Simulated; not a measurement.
## Two runs on CH4ClFSi2

System: CH4ClFSi2.
Method of the first run: RKS wB97M-V/def2-SVP.

The geometry comes from this level: PBE0-D4/def2-TZVP. Text and figures count atoms from 1; the logs count them from 0 in places.

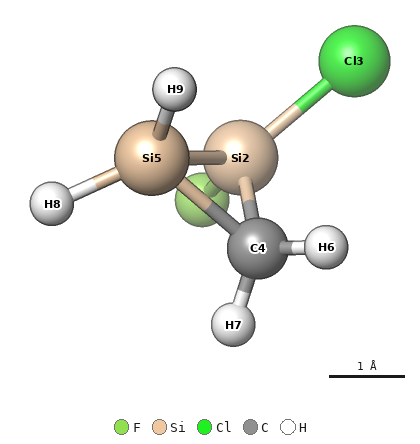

**Figure 1.** The input geometry (ball-and-stick view, seen at a tilt; atoms are numbered from 1 in the order of the input). Bond lengths as drawn: Cl–Si 2.04 Å, C–H 1.09 Å, C–Si 1.85 to 1.94 Å, F–Si 1.59 Å, H–Si 1.48 Å and Si–Si 2.23 Å.

**The input, the first run**
```yaml
crystal:
  periodic: [false, false, false]
  atoms:
    - {symbol: F, position_ang: [-2.433986, 0.239089, 0.366887]}
    - {symbol: Si, position_ang: [-0.903831, 0.011344, 0.736037]}
    - {symbol: Cl, position_ang: [-0.697464, 0.174680, 2.754566]}
    - {symbol: C, position_ang: [0.348425, 0.878696, -0.311548]}
    - {symbol: Si, position_ang: [0.570810, -1.032091, -0.573005]}
    - {symbol: H, position_ang: [1.163918, 1.422133, 0.162489]}
    - {symbol: H, position_ang: [-0.020883, 1.409397, -1.189916]}
    - {symbol: H, position_ang: [0.245166, -1.525383, -1.932091]}
    - {symbol: H, position_ang: [1.816246, -1.624165, -0.030619]}
basis:
  gaussian: {orbitals: def2-SVP}
hamiltonian: {xc: {name: wB97M-V}}
output: {orbitals: {seedname: orbitals}}
```

Hardware: 4 threads of Oxide Virtual Turin-like, 27 GiB of memory available, shared host.

**Output (the first run)**
```
Functional definition: wB97M-V
  parameter omega = 0.3/bohr
  parameter cx = 0.15
  parameter cx01 = 1.007
  parameter cx10 = 0.259
  parameter css00 = 0.443
  parameter css04 = -1.437
  parameter css10 = -4.535
  parameter css20 = -3.390
  parameter css43 = 4.278
  parameter cos00 = 1.000
  parameter cos10 = 1.358
  parameter cos20 = 2.924
  parameter cos21 = -8.812
  parameter cos60 = -1.390
  parameter cos61 = 9.142
  parameter b = 6.0
  parameter c = 0.01
  gx(w, u) = 1 - cx + cx01*u + cx10*w
  gss(w, u) = css00 + css04*u^4 + css10*w + css20*w^2 + css43*w^4*u^3
  gos(w, u) = cos00 + cos10*w + (cos20 + cos21*u)*w^2 + (cos60 + cos61*u)*w^6
  exchange = spin_sum(e_x_unif_sr(omega)*gx(b97_w, b97_u_x)) + cx*exact_x_sr(omega) + exact_x_lr(omega)
  correlation = spin_sum(e_c_pw_mod_same_spin*gss(b97_w, b97_u_same))
      + integral(e_c_pw_mod_opposite_spin*gos(b97_w_opposite, b97_u_opposite)) + vv10(b, c)
970 factors; integrals over basis functions are off by at most 1.0e-3 eV
306 factors; integrals over basis functions are off by at most 5.7e-6 eV
mean field evaluation 1: about -32079.9148 eV, gradient 4.2e1 eV
mean field evaluation 2: about -32080.7626 eV, gradient 3.9e1 eV
mean field evaluation 4: about -32083.8619 eV, gradient 1.8e0 eV
mean field evaluation 8: about -32083.9100 eV, gradient 1.1e-1 eV
mean field evaluation 16: about -32083.9101 eV, gradient 4.7e-5 eV
mean field -32083.91007264 eV, -1179.0619479141 hartree, gradient 4.7e-5 eV, S^2 0.000000; 0 other end points of the search recorded, 0 dependent functions left out
reference -32083.91011194 eV, -1179.0619493583 hartree; 32, 32 occupied and 70, 70 virtual orbitals, 970 factors
Total energy: -32083.91011194 eV, -1179.0619493583 hartree
```

The second run used a changed input.

**The two runs side by side**

```tsv
quantity	the first run	the second run
outcome	converged	converged
total energy (hartree)	−1179.061949	−1179.644293
HOMO (eV)	−9.03	−9.10
LUMO (eV)	1.46	0.82
basis functions	102	444
wall time (shared host)	4.1 s	16 s
```

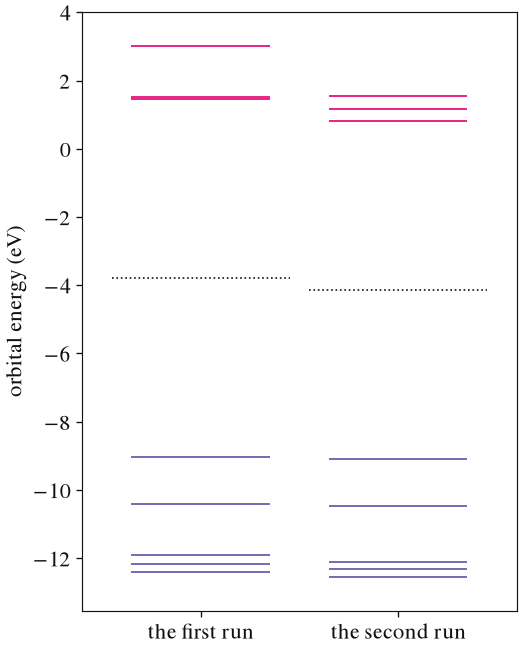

**Figure 2.** The five highest filled and three lowest empty orbital energies of the two runs; the dotted lines part filled from empty levels. The HOMO–LUMO gap is 10.49 eV in the first run and 9.92 eV in the second run.

What was changed in the input?

The change (lines with − go, lines with + come):
```diff
-  gaussian: {orbitals: def2-SVP}
+  gaussian: {orbitals: "def2-QZVPP.json"}
```

The total energy of the second run is 365.4 kcal/mol lower, which measures the change of settings and not a stability. The HOMO goes from −9.03 to −9.10 eV. The LUMO goes from 1.46 to 0.82 eV. The basis functions go from 102 to 444. On the same kind of shared host the second run took about 3.9 times as long.

**Output (the second run)**
```
Functional definition: wB97M-V
  parameter omega = 0.3/bohr
  parameter cx = 0.15
  parameter cx01 = 1.007
  parameter cx10 = 0.259
  parameter css00 = 0.443
  parameter css04 = -1.437
  parameter css10 = -4.535
  parameter css20 = -3.390
  parameter css43 = 4.278
  parameter cos00 = 1.000
  parameter cos10 = 1.358
  parameter cos20 = 2.924
  parameter cos21 = -8.812
  parameter cos60 = -1.390
  parameter cos61 = 9.142
  parameter b = 6.0
  parameter c = 0.01
  gx(w, u) = 1 - cx + cx01*u + cx10*w
  gss(w, u) = css00 + css04*u^4 + css10*w + css20*w^2 + css43*w^4*u^3
  gos(w, u) = cos00 + cos10*w + (cos20 + cos21*u)*w^2 + (cos60 + cos61*u)*w^6
  exchange = spin_sum(e_x_unif_sr(omega)*gx(b97_w, b97_u_x)) + cx*exact_x_sr(omega) + exact_x_lr(omega)
  correlation = spin_sum(e_c_pw_mod_same_spin*gss(b97_w, b97_u_same))
      + integral(e_c_pw_mod_opposite_spin*gos(b97_w_opposite, b97_u_opposite)) + vv10(b, c)
1674 factors; their error is unknown
340 factors; integrals over basis functions are off by at most 2.9e-5 eV
mean field evaluation 1: about -32094.1266 eV, gradient 5.3e1 eV
mean field evaluation 2: about -32094.9432 eV, gradient 5.0e1 eV
mean field evaluation 4: about -32099.7257 eV, gradient 2.6e0 eV
mean field evaluation 8: about -32099.7448 eV, gradient 5.1e-2 eV
mean field evaluation 16: about -32099.7564 eV, gradient 8.3e-5 eV
mean field -32099.75642390 eV, -1179.6442905821 hartree, gradient 8.3e-5 eV, S^2 0.000000; 0 other end points of the search recorded, 0 dependent functions left out
reference -32099.75648816 eV, -1179.6442929436 hartree; 32, 32 occupied and 412, 412 virtual orbitals, 1674 factors
Total energy: -32099.75648816 eV, -1179.6442929436 hartree
```
